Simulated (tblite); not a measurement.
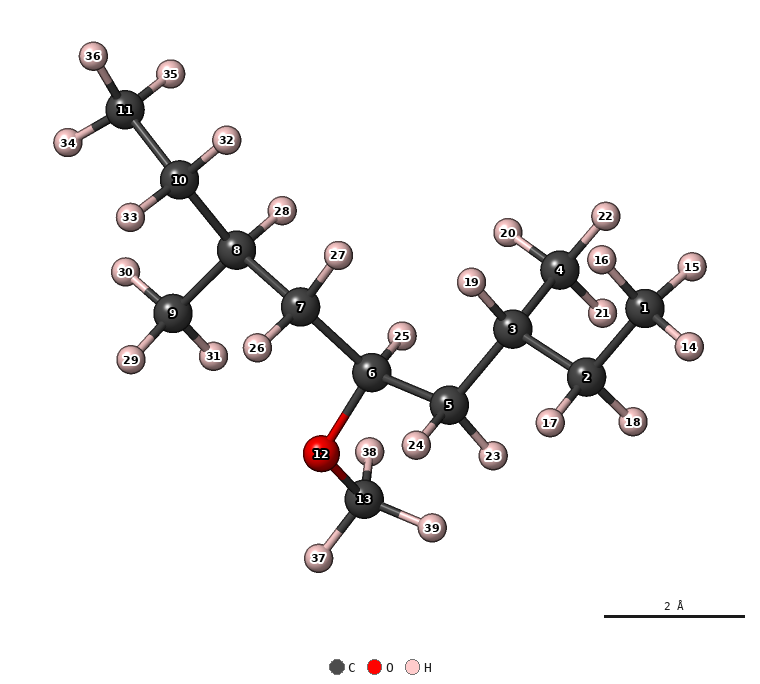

*The input geometry (ball-and-stick view, seen at a tilt; atoms are numbered from 1 in the order of the input).*

**Geometry relaxation, with input and output: C$_{12}$H$_{26}$O (part 1 of 3)**

The run: geometry relaxation of C$_{12}$H$_{26}$O. Method and program: GFN2-xTB geometry optimisation, gas phase (tblite 0.8.0).

**Output**
```
step      E/eV     max force
  0   -1170.90617    1.019
  1   -1170.97333    0.206
  2   -1170.98350    0.201
  3   -1170.99672    0.167
  4   -1171.00267    0.132
  5   -1171.00745    0.106
  6   -1171.01012    0.094
  7   -1171.01191    0.071
  8   -1171.01306    0.069
  9   -1171.01421    0.068
 10   -1171.01552    0.065
 11   -1171.01693    0.071
 12   -1171.01820    0.062
 13   -1171.01924    0.058
 14   -1171.02011    0.048
 15   -1171.02081    0.045
 16   -1171.02127    0.032
 17   -1171.02127    0.032
 18   -1171.02144    0.029
 19   -1171.02178    0.026
 20   -1171.02191    0.024
 21   -1171.02219    0.023
 22   -1171.02239    0.026
 23   -1171.02267    0.036
 24   -1171.02297    0.041
 25   -1171.02330    0.044
 26   -1171.02363    0.038
 27   -1171.02401    0.035
 28   -1171.02448    0.054
 29   -1171.02501    0.051
 30   -1171.02548    0.044
 31   -1171.02589    0.038
 32   -1171.02630    0.041
 33   -1171.02680    0.053
 34   -1171.02742    0.055
 35   -1171.02811    0.057
 36   -1171.02879    0.046
 37   -1171.02944    0.056
 38   -1171.03010    0.050
 39   -1171.03083    0.052
 40   -1171.03162    0.054
 41   -1171.03247    0.059
 42   -1171.03334    0.053
 43   -1171.03414    0.050
 44   -1171.03481    0.048
 45   -1171.03535    0.042
 46   -1171.03584    0.046
 47   -1171.03633    0.041
 48   -1171.03686    0.048
 49   -1171.03731    0.050
 50   -1171.03765    0.084
 51   -1171.03825    0.038
 52   -1171.03874    0.028
 53   -1171.03912    0.037
 54   -1171.03957    0.052
 55   -1171.04001    0.048
 56   -1171.04039    0.029
 57   -1171.04067    0.028
 58   -1171.04093    0.029
 59   -1171.04120    0.031
 60   -1171.04145    0.030
 61   -1171.04164    0.030
 62   -1171.04178    0.024
 63   -1171.04190    0.019
 64   -1171.04202    0.020
 65   -1171.04216    0.021
 66   -1171.04231    0.023
 67   -1171.04247    0.030
 68   -1171.04266    0.031
 69   -1171.04285    0.027
 70   -1171.04302    0.021
 71   -1171.04315    0.020
 72   -1171.04324    0.022
 73   -1171.04334    0.025
 74   -1171.04347    0.028
 75   -1171.04363    0.026
 76   -1171.04375    0.023
 77   -1171.04386    0.020
 78   -1171.04398    0.021
 79   -1171.04409    0.020
 80   -1171.04419    0.023
 81   -1171.04427    0.020
 82   -1171.04436    0.016
 83   -1171.04446    0.018
 84   -1171.04454    0.016
 85   -1171.04461    0.015
 86   -1171.04468    0.013
 87   -1171.04475    0.016
 88   -1171.04482    0.017
 89   -1171.04488    0.013
 90   -1171.04495    0.014
 91   -1171.04503    0.017
 92   -1171.04512    0.021
 93   -1171.04520    0.021
 94   -1171.04527    0.016
 95   -1171.04533    0.014
 96   -1171.04539    0.014
 97   -1171.04545    0.015
 98   -1171.04550    0.014
 99   -1171.04554    0.013
100   -1171.04559    0.012
101   -1171.04565    0.016
102   -1171.04570    0.015
103   -1171.04573    0.014
104   -1171.04577    0.012
105   -1171.04582    0.013
106   -1171.04586    0.013
107   -1171.04590    0.010
108   -1171.04593    0.012
109   -1171.04597    0.011
110   -1171.04601    0.012
111   -1171.04604    0.012
112   -1171.04608    0.011
113   -1171.04612    0.012
114   -1171.04616    0.013
115   -1171.04621    0.014
116   -1171.04625    0.010
117   -1171.04628    0.011
118   -1171.04631    0.011
119   -1171.04633    0.008
120   -1171.04635    0.007
121   -1171.04636    0.008
122   -1171.04638    0.009
123   -1171.04640    0.008
124   -1171.04642    0.008
125   -1171.04644    0.010
126   -1171.04647    0.011
127   -1171.04651    0.014
128   -1171.04655    0.012
129   -1171.04660    0.013
130   -1171.04666    0.014
131   -1171.04673    0.016
132   -1171.04680    0.015
133   -1171.04685    0.012
134   -1171.04689    0.012
135   -1171.04692    0.010
136   -1171.04696    0.012
137   -1171.04700    0.010
138   -1171.04703    0.011
139   -1171.04707    0.013
140   -1171.04711    0.013
141   -1171.04716    0.012
142   -1171.04719    0.010
143   -1171.04722    0.010
144   -1171.04724    0.011
145   -1171.04728    0.011
146   -1171.04731    0.010
147   -1171.04733    0.008
148   -1171.04735    0.009
149   -1171.04737    0.009
150   -1171.04739    0.011
151   -1171.04742    0.011
152   -1171.04745    0.012
153   -1171.04749    0.012
154   -1171.04753    0.013
155   -1171.04758    0.012
156   -1171.04762    0.011
157   -1171.04765    0.011
158   -1171.04768    0.011
159   -1171.04772    0.010
160   -1171.04775    0.010
161   -1171.04778    0.011
162   -1171.04781    0.013
163   -1171.04785    0.014
164   -1171.04789    0.012
165   -1171.04793    0.011
166   -1171.04796    0.011
167   -1171.04800    0.010
168   -1171.04803    0.010
169   -1171.04806    0.009
170   -1171.04809    0.008
171   -1171.04812    0.009
172   -1171.04815    0.010
173   -1171.04818    0.010
174   -1171.04821    0.008
175   -1171.04824    0.011
176   -1171.04826    0.012
177   -1171.04829    0.010
178   -1171.04831    0.010
179   -1171.04833    0.009
180   -1171.04835    0.009
181   -1171.04837    0.009
182   -1171.04840    0.009
183   -1171.04844    0.011
184   -1171.04847    0.012
185   -1171.04851    0.012
186   -1171.04856    0.013
187   -1171.04860    0.015
188   -1171.04864    0.016
189   -1171.04868    0.014
190   -1171.04873    0.013
191   -1171.04880    0.018
192   -1171.04888    0.024
193   -1171.04896    0.026
194   -1171.04903    0.024
195   -1171.04915    0.022
196   -1171.04926    0.019
197   -1171.04949    0.022
198   -1171.04961    0.023
199   -1171.04986    0.030
200   -1171.05008    0.032
201   -1171.05026    0.040
202   -1171.05035    0.035
203   -1171.05060    0.026
204   -1171.05081    0.024
205   -1171.05108    0.032
206   -1171.05132    0.030
207   -1171.05159    0.027
208   -1171.05185    0.026
209   -1171.05209    0.028
210   -1171.05214    0.041
211   -1171.05245    0.024
212   -1171.05262    0.024
213   -1171.05295    0.029
214   -1171.05321    0.027
215   -1171.05371    0.033
216   -1171.05435    0.039
217   -1171.05509    0.047
218   -1171.05555    0.055
219   -1171.05246    0.192
220   -1171.05630    0.043
221   -1171.05667    0.042
222   -1171.05768    0.079
223   -1171.05826    0.041
224   -1171.05856    0.029
225   -1171.05929    0.033
226   -1171.05955    0.029
227   -1171.05982    0.022
228   -1171.05995    0.022
229   -1171.06008    0.020
230   -1171.06022    0.022
231   -1171.06039    0.029
232   -1171.06057    0.030
233   -1171.06078    0.024
234   -1171.06100    0.020
235   -1171.06117    0.022
236   -1171.06133    0.026
237   -1171.06149    0.026
238   -1171.06161    0.023
239   -1171.06174    0.017
240   -1171.06185    0.020
241   -1171.06196    0.020
242   -1171.06212    0.025
243   -1171.06228    0.027
244   -1171.06243    0.021
245   -1171.06256    0.023
246   -1171.06272    0.024
247   -1171.06291    0.032
248   -1171.06314    0.034
249   -1171.06334    0.029
250   -1171.06352    0.023
251   -1171.06366    0.019
252   -1171.06379    0.016
253   -1171.06386    0.018
254   -1171.06394    0.019
255   -1171.06401    0.017
256   -1171.06410    0.018
257   -1171.06418    0.016
258   -1171.06426    0.020
259   -1171.06434    0.020
260   -1171.06443    0.018
261   -1171.06452    0.017
262   -1171.06460    0.016
263   -1171.06467    0.015
264   -1171.06473    0.014
265   -1171.06481    0.014
266   -1171.06487    0.016
267   -1171.06492    0.015
268   -1171.06497    0.012
269   -1171.06502    0.013
270   -1171.06507    0.013
271   -1171.06512    0.018
272   -1171.06518    0.019
273   -1171.06525    0.014
274   -1171.06532    0.015
275   -1171.06538    0.016
276   -1171.06545    0.017
277   -1171.06552    0.018
278   -1171.06561    0.016
279   -1171.06568    0.018
280   -1171.06575    0.015
281   -1171.06581    0.016
282   -1171.06586    0.012
283   -1171.06590    0.010
284   -1171.06593    0.009
285   -1171.06596    0.012
286   -1171.06599    0.013
287   -1171.06602    0.008
288   -1171.06605    0.008
289   -1171.06607    0.006
290   -1171.06608    0.008
291   -1171.06610    0.007
292   -1171.06611    0.006
293   -1171.06612    0.005
294   -1171.06613    0.005
295   -1171.06614    0.004
296   -1171.06614    0.004
297   -1171.06615    0.005
298   -1171.06615    0.004
299   -1171.06616    0.005
300   -1171.06617    0.005
301   -1171.06617    0.005
302   -1171.06618    0.005
303   -1171.06619    0.005
304   -1171.06620    0.005
305   -1171.06621    0.005
306   -1171.06621    0.005
307   -1171.06622    0.006
308   -1171.06623    0.006
309   -1171.06624    0.006
310   -1171.06625    0.006
311   -1171.06625    0.005
312   -1171.06626    0.004
313   -1171.06626    0.004
```

**Trajectory as extended XYZ (Å, eV, eV/Å), 12 frames, from step=0 to step=313**
```
39
Properties=species:S:1:pos:R:3:forces:R:3 step=0 energy=-1170.90617
C    -4.3954    1.6902   -0.6477   -0.6790   0.3700   0.2260
C    -3.5757    0.4628   -0.9713    0.4590  -0.5300   0.5780
C    -2.1934    0.4246   -0.2416   -0.5070   0.0920  -0.3730
C    -2.3656    0.3518    1.2664    0.1750  -0.2440   0.7780
C    -1.3779   -0.7577   -0.7910   -0.1010   0.3270  -0.4160
C     0.0214   -0.9808   -0.1946    0.4850   0.1360  -0.4310
C     0.9638    0.2211   -0.4501    0.2390  -0.0800   0.5210
C     2.2513    0.2483    0.4318   -0.3040  -0.2350  -0.3130
C     3.1711   -0.9538    0.1694    0.1210   0.0760  -0.0170
C     2.9763    1.5804    0.1894    0.0300   0.1390  -0.3130
C     4.1340    1.8341    1.1407    0.5210   0.2420   0.1050
O     0.6058   -2.1290   -0.8324   -0.3230  -0.2230   0.5460
C     0.2164   -3.3625   -0.2421    0.5130   0.1480  -0.8680
H    -5.2959    1.7087   -1.2785    0.2660   0.0230   0.1720
H    -4.7389    1.7105    0.3972    0.1770  -0.0980  -0.3450
H    -3.8410    2.6109   -0.8284    0.0410  -0.1020  -0.0430
H    -3.4059    0.4345   -2.0429    0.1240  -0.0190  -0.1770
H    -4.1502   -0.4442   -0.7076    0.2280   0.3120  -0.0400
H    -1.6882    1.3686   -0.4781    0.0250  -0.0930  -0.0430
H    -1.3908    0.3891    1.7876   -0.4230  -0.0300  -0.3480
H    -2.8662   -0.5793    1.5728    0.1600   0.2630  -0.1960
H    -2.9538    1.1840    1.6638    0.0850  -0.1220  -0.2460
H    -1.9609   -1.6647   -0.6622   -0.1090  -0.1880   0.2280
H    -1.2727   -0.6464   -1.8863    0.1270   0.1160   0.3850
H    -0.0430   -1.1586    0.8895   -0.0170  -0.0460  -0.0840
H     1.2438    0.2357   -1.4992    0.0440  -0.1540  -0.1090
H     0.4252    1.1524   -0.2433   -0.0320  -0.2210   0.0000
H     1.9362    0.2138    1.4847    0.0310   0.0320  -0.0830
H     3.4319   -1.0240   -0.8933   -0.1270   0.0430   0.3090
H     4.0957   -0.8780    0.7513   -0.1820   0.1290  -0.1480
H     2.7023   -1.8872    0.4747   -0.1080   0.1230  -0.1600
H     2.2658    2.4110    0.3011    0.0130  -0.1990   0.0080
H     3.3492    1.6253   -0.8481   -0.1290  -0.1290   0.2900
H     4.9711    1.1441    0.9757   -0.2970   0.1650   0.0120
H     3.8172    1.7417    2.1801   -0.0150  -0.0150  -0.0860
H     4.5230    2.8552    0.9983   -0.1520  -0.3680   0.0400
H     0.7477   -4.1652   -0.7818   -0.1060   0.4050   0.1380
H     0.5081   -3.3932    0.8013   -0.0430  -0.0340   0.3690
H    -0.8504   -3.5402   -0.3566   -0.2080  -0.0120   0.1330
39
Properties=species:S:1:pos:R:3:forces:R:3 step=28 energy=-1171.02448
C    -4.3896    1.6948   -0.6463    0.0220  -0.0120  -0.0030
C    -3.5459    0.4605   -0.9450    0.0020  -0.0260  -0.0090
C    -2.1890    0.4373   -0.2247    0.0250  -0.0160  -0.0450
C    -2.3607    0.3383    1.2889    0.0020  -0.0020  -0.0330
C    -1.3692   -0.7325   -0.7885    0.0220  -0.0050   0.0090
C     0.0342   -0.9727   -0.1944   -0.0240   0.0070   0.0070
C     0.9804    0.2041   -0.4598   -0.0210  -0.0080  -0.0110
C     2.2352    0.2498    0.4247   -0.0200   0.0130   0.0050
C     3.1513   -0.9408    0.1602   -0.0060   0.0150  -0.0030
C     2.9634    1.5806    0.1829   -0.0150  -0.0050  -0.0060
C     4.1204    1.8352    1.1432   -0.0130  -0.0060  -0.0080
O     0.6044   -2.1270   -0.8024   -0.0320   0.0050  -0.0100
C     0.2194   -3.3522   -0.2450   -0.0060  -0.0160   0.0050
H    -5.2761    1.7003   -1.2771    0.0080   0.0070   0.0090
H    -4.7154    1.7099    0.3904    0.0030   0.0120  -0.0040
H    -3.8210    2.6004   -0.8455   -0.0070   0.0130   0.0030
H    -3.3638    0.4170   -2.0217    0.0080   0.0130   0.0050
H    -4.1102   -0.4348   -0.6758   -0.0100  -0.0160   0.0260
H    -1.6756    1.3762   -0.4566    0.0000   0.0130   0.0190
H    -1.3979    0.3841    1.7895    0.0160  -0.0030   0.0060
H    -2.8502   -0.5945    1.5591   -0.0030  -0.0270  -0.0070
H    -2.9640    1.1627    1.6574   -0.0120   0.0100   0.0120
H    -1.9530   -1.6475   -0.6513    0.0300   0.0180   0.0090
H    -1.2383   -0.5907   -1.8647   -0.0050   0.0060   0.0260
H    -0.0452   -1.1481    0.8894    0.0060   0.0090   0.0050
H     1.2790    0.1548   -1.5076    0.0050  -0.0050  -0.0100
H     0.4237    1.1290   -0.3051    0.0030  -0.0060  -0.0180
H     1.9154    0.2244    1.4737    0.0080  -0.0100   0.0190
H     3.4318   -0.9680   -0.8895    0.0220   0.0040  -0.0080
H     4.0532   -0.8828    0.7639   -0.0090   0.0080   0.0140
H     2.6452   -1.8707    0.3953    0.0070  -0.0040  -0.0090
H     2.2432    2.3964    0.2895   -0.0050  -0.0090  -0.0030
H     3.3327    1.6015   -0.8448    0.0090  -0.0020   0.0040
H     4.9338    1.1345    0.9773    0.0050  -0.0070   0.0040
H     3.7874    1.7406    2.1746   -0.0010   0.0020   0.0050
H     4.5105    2.8406    1.0005   -0.0020   0.0030  -0.0010
H     0.7727   -4.1214   -0.7808    0.0130  -0.0020  -0.0210
H     0.4726   -3.4082    0.8224   -0.0100   0.0250   0.0190
H    -0.8532   -3.5468   -0.3574   -0.0170   0.0020  -0.0020
39
Properties=species:S:1:pos:R:3:forces:R:3 step=56 energy=-1171.04039
C    -4.3359    1.7418   -0.6352   -0.0020   0.0070   0.0020
C    -3.5347    0.4728   -0.8999    0.0050   0.0000   0.0010
C    -2.1736    0.4267   -0.1888    0.0120  -0.0220  -0.0100
C    -2.3475    0.2593    1.3186   -0.0010  -0.0020  -0.0080
C    -1.3635   -0.7256   -0.7981    0.0110  -0.0160  -0.0030
C     0.0464   -0.9770   -0.2334   -0.0060   0.0130   0.0130
C     1.0185    0.1596   -0.5672    0.0040  -0.0050  -0.0010
C     2.2286    0.2557    0.3734   -0.0100   0.0030   0.0050
C     3.1968   -0.9040    0.1516   -0.0120   0.0150  -0.0040
C     2.9305    1.6039    0.1661   -0.0070   0.0020   0.0030
C     4.0586    1.8564    1.1597   -0.0010   0.0020  -0.0020
O     0.5845   -2.1682   -0.7979   -0.0230   0.0120   0.0120
C     0.1513   -3.3624   -0.2086   -0.0060  -0.0050  -0.0040
H    -5.2402    1.7405   -1.2393   -0.0110   0.0070  -0.0020
H    -4.6316    1.8177    0.4076    0.0150   0.0040   0.0140
H    -3.7541    2.6233   -0.8949    0.0120   0.0060   0.0050
H    -3.3639    0.3934   -1.9761   -0.0100  -0.0010   0.0000
H    -4.1236   -0.3951   -0.5942    0.0000   0.0000  -0.0120
H    -1.6591    1.3753   -0.3773   -0.0040  -0.0170  -0.0040
H    -1.3932    0.3462    1.8314   -0.0050   0.0060   0.0010
H    -2.7775   -0.7142    1.5460    0.0010  -0.0050  -0.0010
H    -3.0087    1.0261    1.7125    0.0100   0.0060   0.0120
H    -1.9413   -1.6430   -0.6603   -0.0110  -0.0050  -0.0210
H    -1.2626   -0.5616   -1.8735    0.0270  -0.0040   0.0030
H    -0.0159   -1.1040    0.8584    0.0150  -0.0020   0.0050
H     1.3686    0.0032   -1.5882   -0.0150   0.0110  -0.0130
H     0.4696    1.1014   -0.5320    0.0240  -0.0020   0.0010
H     1.8654    0.2194    1.4076   -0.0170  -0.0090   0.0080
H     3.6929   -0.7928   -0.8099    0.0150  -0.0110  -0.0010
H     3.9507   -0.9376    0.9343   -0.0050  -0.0030  -0.0130
H     2.6635   -1.8484    0.1456   -0.0030   0.0060   0.0060
H     2.1931    2.4043    0.2672   -0.0040   0.0060  -0.0090
H     3.3256    1.6439   -0.8515    0.0020   0.0150   0.0060
H     4.8616    1.1365    1.0302    0.0120   0.0120   0.0020
H     3.6896    1.7830    2.1808    0.0030   0.0000  -0.0020
H     4.4705    2.8528    1.0155    0.0000   0.0040   0.0020
H     0.7439   -4.1575   -0.6579    0.0030  -0.0140  -0.0050
H     0.3173   -3.3565    0.8772   -0.0080   0.0010  -0.0030
H    -0.9094   -3.5612   -0.4003   -0.0110  -0.0130   0.0160
39
Properties=species:S:1:pos:R:3:forces:R:3 step=85 energy=-1171.04461
C    -4.2896    1.7692   -0.6128    0.0010  -0.0010  -0.0030
C    -3.5267    0.4806   -0.8978    0.0050   0.0060   0.0000
C    -2.1613    0.4075   -0.1979   -0.0030  -0.0050   0.0020
C    -2.3315    0.2206    1.3082    0.0000   0.0020  -0.0030
C    -1.3549   -0.7365   -0.8252    0.0020   0.0010   0.0010
C     0.0457   -0.9919   -0.2414    0.0050  -0.0050  -0.0020
C     1.0220    0.1387   -0.5875    0.0010   0.0010  -0.0050
C     2.2208    0.2577    0.3642    0.0000   0.0030  -0.0010
C     3.2056   -0.8888    0.1496   -0.0010  -0.0010   0.0030
C     2.9023    1.6178    0.1641    0.0010   0.0040   0.0000
C     4.0264    1.8820    1.1594   -0.0020  -0.0010   0.0050
O     0.5790   -2.1978   -0.7778    0.0020  -0.0050  -0.0100
C     0.1193   -3.3771   -0.1773    0.0030   0.0000   0.0000
H    -5.2150    1.7908   -1.1840    0.0000   0.0010   0.0000
H    -4.5433    1.8552    0.4406   -0.0030   0.0070  -0.0070
H    -3.6929    2.6341   -0.8951   -0.0050   0.0010   0.0030
H    -3.3705    0.4034   -1.9764   -0.0010   0.0030   0.0010
H    -4.1313   -0.3764   -0.5909    0.0040   0.0140  -0.0030
H    -1.6398    1.3547   -0.3740   -0.0100  -0.0090   0.0030
H    -1.3780    0.3092    1.8221   -0.0050  -0.0030  -0.0020
H    -2.7560   -0.7580    1.5247    0.0040   0.0070  -0.0010
H    -2.9948    0.9802    1.7129    0.0010  -0.0080   0.0080
H    -1.9382   -1.6547   -0.7206    0.0010   0.0040   0.0070
H    -1.2337   -0.5487   -1.8946    0.0010   0.0020   0.0000
H    -0.0238   -1.1000    0.8515    0.0020  -0.0020   0.0020
H     1.3804   -0.0333   -1.6030    0.0010  -0.0070  -0.0060
H     0.4736    1.0808   -0.5758   -0.0060   0.0010   0.0030
H     1.8475    0.2142    1.3948   -0.0080   0.0000  -0.0010
H     3.7385   -0.7516   -0.7890   -0.0010  -0.0130   0.0030
H     3.9298   -0.9415    0.9585    0.0070   0.0120  -0.0030
H     2.6744   -1.8333    0.1007    0.0060  -0.0050  -0.0040
H     2.1538    2.4079    0.2663   -0.0100  -0.0050   0.0060
H     3.2987    1.6704   -0.8523    0.0010   0.0020  -0.0040
H     4.8472    1.1850    1.0159    0.0050   0.0090   0.0010
H     3.6620    1.7813    2.1796   -0.0010  -0.0030   0.0080
H     4.4123    2.8915    1.0339   -0.0010  -0.0050  -0.0090
H     0.7022   -4.1885   -0.6107   -0.0010  -0.0010   0.0020
H     0.2749   -3.3585    0.9097    0.0010  -0.0020   0.0010
H    -0.9434   -3.5623   -0.3739    0.0030   0.0020   0.0040
```

Cost: the GFN2-xTB geometry optimisation behind this (39 atoms in its input) needed 4.8 s of wall time on one thread of Arm Neoverse V1. The host was shared with other jobs.
